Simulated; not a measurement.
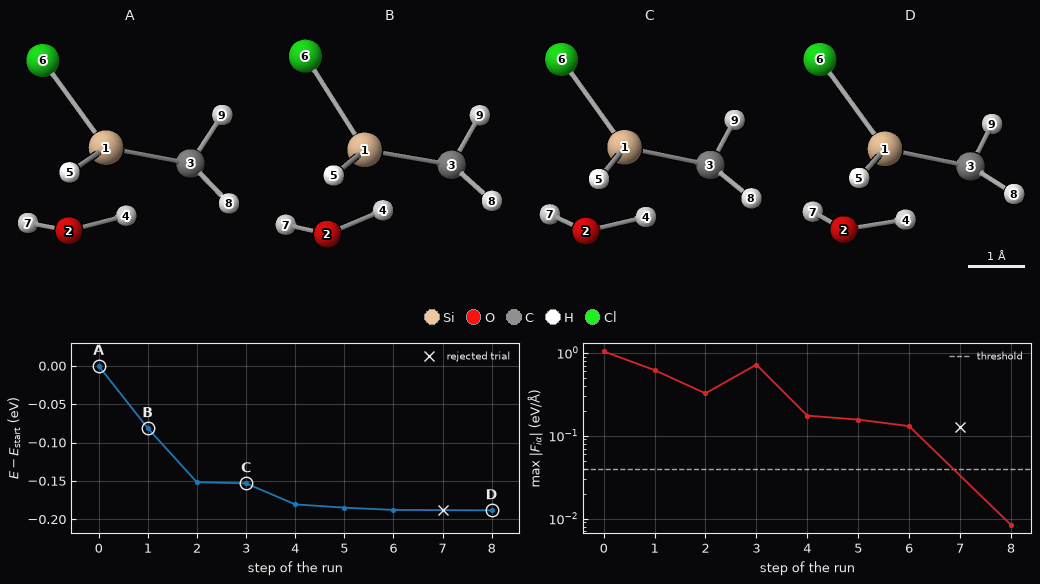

Frames of a constrained relaxation of CH5ClOSi, marked on the history of the run. Style: ball-and-stick. Shown from a free direction.

The reaction that was planned forms O2–H4 and breaks Si1–O2, C3–H4 (atoms numbered from 1 in input order).

Level of theory: RKS PBE0-D4/def2-SVP.

Input
```yaml
crystal:
  periodic: [false, false, false]
  atoms:
    - {symbol: Si, position_ang: [-0.186700, 0.654000, 0.589900]}
    - {symbol: O, position_ang: [1.391100, -0.574100, 0.111000]}
    - {symbol: C, position_ang: [-0.758100, 0.082400, -1.027800]}
    - {symbol: H, position_ang: [0.614400, -0.783500, -0.703700]}
    - {symbol: H, position_ang: [0.576700, 1.742200, 1.179800]}
    - {symbol: Cl, position_ang: [-0.970800, -0.334500, 2.191800]}
    - {symbol: H, position_ang: [1.627200, -1.324900, 0.661100]}
    - {symbol: H, position_ang: [-0.481600, 0.707800, -1.873800]}
    - {symbol: H, position_ang: [-1.812300, -0.169400, -1.128400]}
basis:
  gaussian: {orbitals: def2-SVP}
hamiltonian: {xc: pbe0, dispersion: d4}
relax: {f_tol: 0.04, max_steps: 150, escape_saddle: false, constraints: [{distance: [1, 3]}, {distance: [0, 1]}, {distance: [2, 3]}]}
```

Launched with:
```bash
dft run in.yaml --threads 4 --pin off --events-out ev --progress --plain --max-ram 9574MiB
```

What happens along the run?

H9 moves most after the best rigid fit: 0.37 Å. By element the largest moves are H 0.37 Å, C 0.11 Å, O 0.11 Å, Cl 0.07 Å, Si 0.06 Å. Near-neighbour distances that change, for instance: Si1–H4 2.093 → 1.975 Å, Si1–C3 1.808 → 1.760 Å, Si1–H5 1.454 → 1.481 Å, Si1–Cl6 2.039 → 2.064 Å. Among the angles between lasting bonds that change: C3–Si1–H5 139.9° → 127.3°, C3–Si1–Cl6 115.3° → 121.1°, H8–C3–H9 107.9° → 113.3°. Among other motions, groups turn about Si1–C3 by about 20°. Over 7 accepted moves (8 points after the start) the energy falls by 0.188 eV. The largest force component left free by the constraints goes from 1 to 0.0084 eV/Å. The line search rejected the trial step at point 7 of the run, counted from 0. Cost: 12 s on 4 threads of Arm Neoverse V2, on a shared host. From step 0 to 1: H8 moves most (0.16 Å), energy −0.081 eV. From step 1 to 3: H7 moves most (0.21 Å), energy −0.072 eV. From step 3 to 8: H9 moves most (0.12 Å), energy −0.035 eV.
